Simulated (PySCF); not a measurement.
# Run report: C$_{2}$H$_{3}$F$_{3}$O$_{2}$S, NMR shielding calculation

C$_{2}$H$_{3}$F$_{3}$O$_{2}$S, SMILES CS(=O)(=O)C(F)(F)F, computed with GIAO PBE0/pcSseg-1 NMR shielding, non-relativistic, IEF-PCM benzene (PySCF 2.14.0).

The geometry comes from this level: GFN2-xTB. It belongs to a series of runs on one base structure; here: solvent benzene; PBE0/pcSseg-1. Figures and captions count atoms from 1; the log counts them from 0 in places.

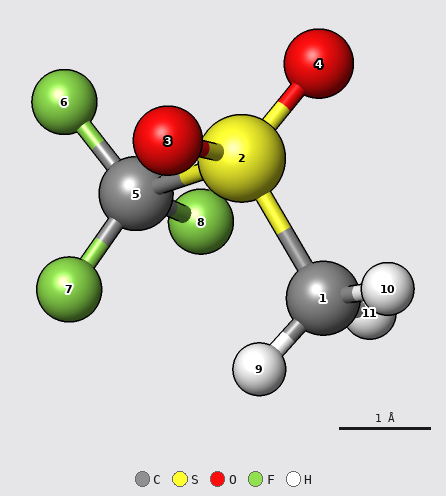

The structure as given in the input (ball-and-stick view, seen at a tilt; atoms are numbered from 1 in the order of the input). Bond lengths as drawn: C–F 1.32 to 1.33 Å, C–H 1.08 Å, C–S 1.80 to 1.89 Å and O–S 1.42 Å.

## Input file
```
{"job": {"kind": "nmr", "xc": "PBE0", "basis": "pcSseg-1", "solvent": "benzene", "pop": true}, "charge": 0, "multiplicity": 1}
C     -1.306571    -0.345169    -0.578059
S     -0.102032    -0.413903     0.757485
O     -0.571865     0.301496     1.896711
O      0.399077    -1.738340     0.916108
C      1.303406     0.613559     0.012062
F      2.333979     0.715021     0.830507
F      0.850622     1.834188    -0.275903
F      1.702813     0.050176    -1.128444
H     -1.566270     0.692628    -0.742977
H     -2.175703    -0.908079    -0.259003
H     -0.862030    -0.798906    -1.454448
```

The first line tells a small driver script what to run in PySCF; the rest is the geometry in Å.

Hardware: 1 CPU thread, shared host.

Command:
```bash
OMP_NUM_THREADS=1 python <driver script> task.json out
```

## The program's output
```
coarse grid: 11088 points
cycle   1  E = -924.9291973979  dE =  2.064e+00  |g| = 1.442e+00  |ddm| = 3.227e+00
cycle   2  E = -923.8567862351  dE =  1.072e+00  |g| = 2.856e+00  |ddm| = 2.844e+00
cycle   3  E = -925.2954314872  dE = -1.439e+00  |g| = 1.660e-01  |ddm| = 2.068e+00
cycle   4  E = -925.2979264620  dE = -2.495e-03  |g| = 1.296e-01  |ddm| = 2.057e-01
cycle   5  E = -925.3008241543  dE = -2.898e-03  |g| = 1.820e-02  |ddm| = 8.495e-02
cycle   6  E = -925.3008856479  dE = -6.149e-05  |g| = 4.505e-03  |ddm| = 1.619e-02
cycle   7  E = -925.3008889986  dE = -3.351e-06  |g| = 1.219e-03  |ddm| = 3.130e-03
final grid: 107512 points
cycle   8  E = -925.3891071494  dE = -3.030e-05  |g| = 1.175e-02  |ddm| = 2.253e-02
cycle   9  E = -925.3890727841  dE =  3.437e-05  |g| = 1.793e-02  |ddm| = 2.052e-02
cycle  10  E = -925.3891332459  dE = -6.046e-05  |g| = 2.186e-03  |ddm| = 1.293e-02
cycle  11  E = -925.3891341171  dE = -8.712e-07  |g| = 1.749e-04  |ddm| = 1.713e-03
cycle  12  E = -925.3891341222  dE = -5.073e-09  |g| = 8.663e-05  |ddm| = 1.624e-04
cycle  13  E = -925.3891341233  dE = -1.056e-09  |g| = 3.281e-05  |ddm| = 6.979e-05
cycle  14  E = -925.3891341234  dE = -1.710e-10  |g| = 1.017e-05  |ddm| = 2.612e-05
```

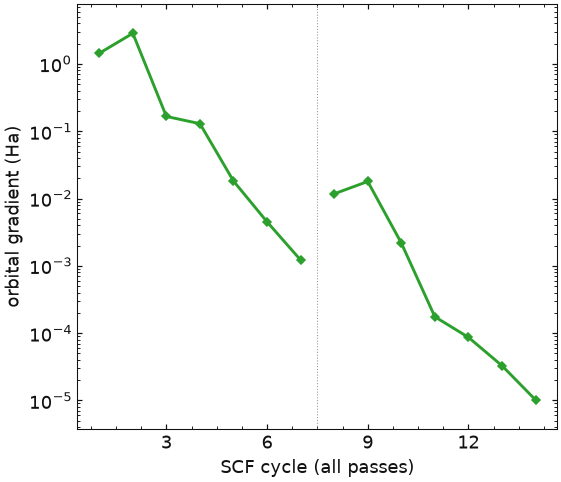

Convergence of the self-consistent field: orbital gradient against the SCF cycle. The dotted line marks the change from a coarse to the final integration grid. The first 7 cycles use a coarse grid, the final grid takes over at cycle 8, and the field converges after 14 cycles in all.

```
converged SCF energy = -925.3891341234

GIAO shielding tensors (ppm)
atom      isotropic    diamagn.    paramagn.     s11        s22        s33       span
  0 C      144.013     256.908    -112.895    116.590    123.941    191.508     74.919
  1 S      195.133    1051.475    -856.342     50.797    180.410    354.192    303.395
  2 O      133.660     398.335    -264.676     69.815    125.104    206.060    136.246
  3 O      133.553     398.329    -264.776     69.532    125.058    206.068    136.536
  4 C       55.719     249.054    -193.335     49.372     58.610     59.175      9.803
  5 F      271.027     469.895    -198.868    210.255    255.993    346.833    136.578
  6 F      261.822     474.201    -212.379    192.930    244.609    347.926    154.996
  7 F      261.817     474.183    -212.366    192.940    244.649    347.864    154.924
  8 H       28.703      30.566      -1.862     25.122     27.552     33.436      8.314
  9 H       28.480      28.284       0.195     25.899     26.005     33.534      7.635
 10 H       28.708      30.559      -1.850     25.132     27.539     33.453      8.321
```

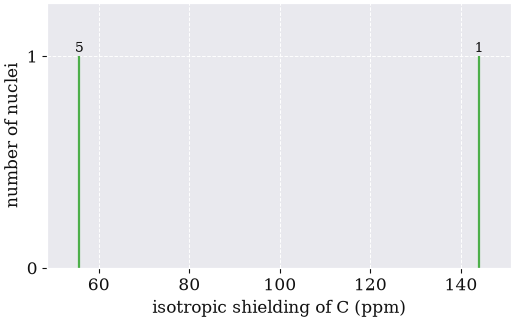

Isotropic shieldings of the carbon nuclei in this fixed geometry, labelled by atom number; shielding grows to the right, so chemical shift grows to the left. The least shielded is C5 (55.7 ppm), the most shielded C1 (144.0 ppm).

## Summary

- outcome: converged
- total energy: −925.389134 hartree
- HOMO: −9.11 eV
- LUMO: 0.58 eV
- dipole moment: 4.21 D
- isotropic shielding, C: 55.7 to 144.0 ppm
- isotropic shielding, S: 195.1 ppm
- isotropic shielding, O: 133.6 to 133.7 ppm
- isotropic shielding, F: 261.8 to 271.0 ppm
- isotropic shielding, H: 28.5 to 28.7 ppm
- wall time: 18 s
- peak memory: 0.79 GiB

## Notes

Settings chosen away from the usual ones: solvent benzene; PBE0/pcSseg-1.

Hardware used: one thread of Arm Neoverse V1. The machine was shared with other jobs.
